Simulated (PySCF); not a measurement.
Input

```
{"job": {"kind": "uv", "xc": "PBE0", "basis": "def2-SVPD", "nstates": 8, "ntriplets": 3}, "charge": 0, "multiplicity": 1}
C     -1.946178     0.228491    -1.031715
C     -1.033356    -0.223056     0.097433
C     -1.259537     0.574627     1.376194
O      0.324229    -0.033437    -0.351684
C      1.284576    -0.778948     0.187492
O      1.100436    -1.631732     1.020729
Si     2.974458    -0.278474    -0.581211
Cl     3.246540     1.667604    -0.187717
H     -1.795145     1.287457    -1.225279
H     -1.728261    -0.325995    -1.940817
H     -2.983369     0.061029    -0.755680
H     -1.164882    -1.293618     0.302485
H     -1.092093     1.633054     1.188484
H     -2.277878     0.429704     1.725210
H     -0.573590     0.239694     2.150707
H      2.891811    -0.472102    -2.025096
H      4.025241    -1.072267     0.040555
```

Launched as:

```sh
OMP_NUM_THREADS=1 python probes_run.py task.json out
```

Geometry: GFN2-xTB.

Computed with PySCF, PBE0/def2-SVPD, SCF density, gas phase.

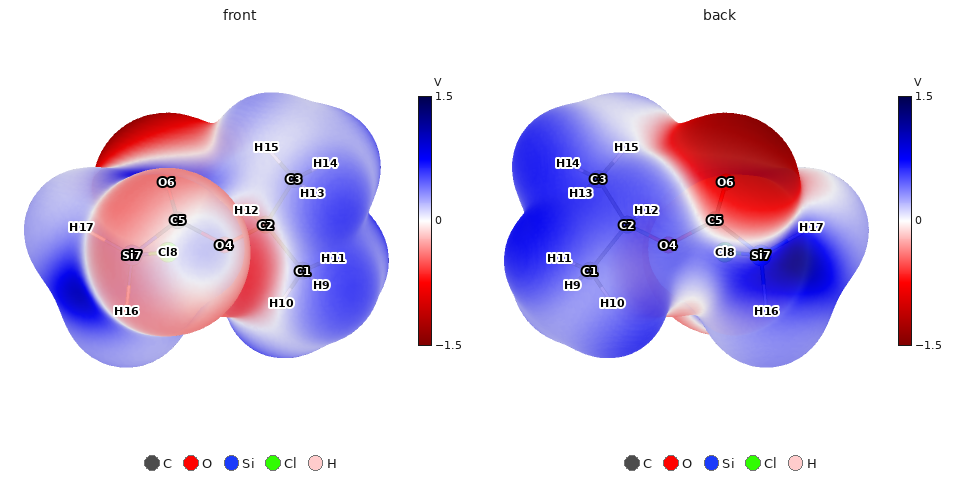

C₄H₉ClO₂Si. The electrostatic potential painted on the density surface at 0.001 e/bohr³, seen from the front and from behind; the colour scale runs from red (negative) to blue (positive).

Describe the electrostatic potential map.

The most negative region (about −1.4 V, or −32 kcal/mol for a unit charge) lies over O6, the most positive (about +1.1 V, or +25 kcal/mol for a unit charge) over Si7. O6 is a likely acceptor of a hydrogen bond.

Run time: the TDDFT PBE0/def2-SVPD run behind this (17 atoms in its input) took 2 min on one thread of Arm Neoverse N1, with a peak memory of 0.96 GiB. The host was shared with other jobs.
